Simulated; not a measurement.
# Glassy 68SiO₂-32ZnO (mol %): density of states

Glassy 68SiO₂-32ZnO (mol %). The cell has 212 atoms. It was melted and quenched with a classical force field, then relaxed with the functional used here. Computed with PBE (a plane-wave cutoff of 420 eV and the Γ point alone). The curves show what each element contributes.

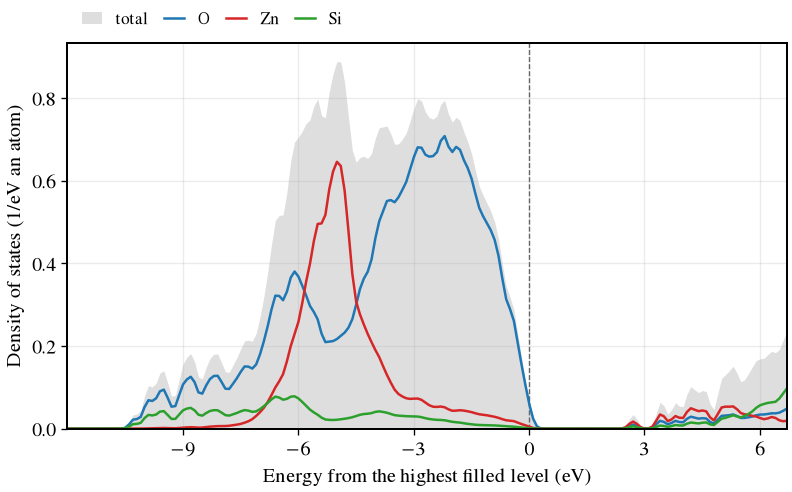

Filled and empty levels are 2.7 eV apart. Only the Γ point was run; other k-points may narrow this a little. The uppermost 1.5 eV of filled states are almost all O p. The coloured curves come from projections on atomic orbitals, which miss part of the empty states. The lone peak at 2.7 eV is a single level: the Γ point catches only the bottom of that band, and more k-points would fill the empty stretch above it. Gaps from PBE are as a rule too small. Another cell of the same composition would give somewhat different levels, above all at the edges of the gap, where single levels can stand apart from the rest.

Cost of the run (SCF and DOS, PBE, Zn25Si54O133, 212 atoms, k-mesh 1×1×1, cutoff 420 eV): 3.7 min of wall time on 4 threads of Arm Neoverse V1, shared host.
